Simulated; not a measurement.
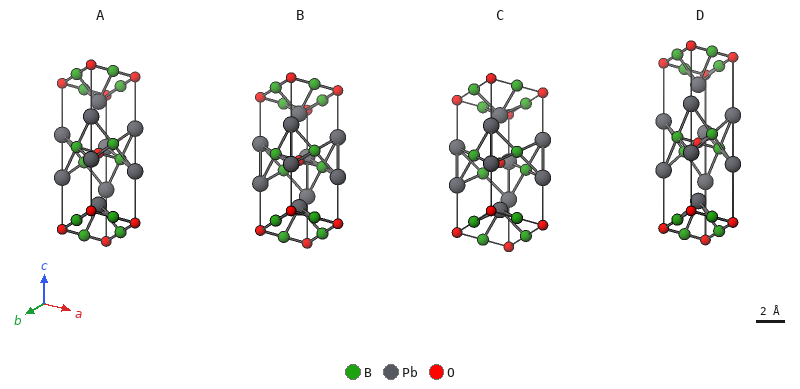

4 geometries from one relaxation of crystalline B2Pb2O (a generated structure, set up in I4/mmm) (coarse preliminary run), in shuffled order. The picture is a ball-and-stick view of the conventional cell (2 times the calculation's cell), seen from a free direction. Lengths and directions refer to the drawn axes.

The calculation used an electronic-structure code, DFT PBE, scalar-relativistic, plane waves, PAW. Set-up: plane-wave cutoff 420 eV; k-point mesh 6 × 6 × 6; occupations gaussian; smearing width 0.1 eV; no spin polarisation; cell and atoms relaxed; force threshold 0.04 eV/Å; at most 70 steps.

Put them in the order of the run, from the start to the converged end.

C, B, A, D. They are steps 0, 2, 4, 13, at +322 meV per atom, +90.3 meV per atom, +26.4 meV per atom relative to the last. The largest moves relative to the cell, 0.067 Å, are those of Pb atoms. O and B stay in place. The drawn cell changes as follows: a = b 4.489 → 3.629 Å (−19.2 %), c 10.569 → 13.183 Å (+24.7 %); the volume changes by −18.5 %. Some distances before and after: Pb–Pb 3.020 → 3.902 Å, B–O 2.244 → 1.814 Å, B–Pb 2.705 → 2.664 Å. New bonds form, among them: B–O (2.24 → 1.81 Å). Among the angles between lasting bonds that change: B–Pb–B 112.1° → 85.9°, Pb–B–Pb 67.9° → 94.1°, Pb–B–Pb 112.1° → 85.9°. The space group stays I4/mmm (No. 139). The energy falls by 322 meV per atom in 10 accepted moves (13 points after the start). The largest force component goes from 0.59 to 0.011 eV/Å. Pressure: −7.68 GPa at the start and 0.25 GPa at the end. The line search rejected the trial step at point 10 of the run. The SCF was repeated twice at an unchanged geometry on a basis and grid sized afresh for the cell, which shifted the energy by 6.4 meV per atom at most. The run took 2.8 min on 1 thread of Intel(R) Xeon(R) Processor @ 2.50GHz (Skylake/Cascade Lake) (shared host), peak memory 0.48 GiB.
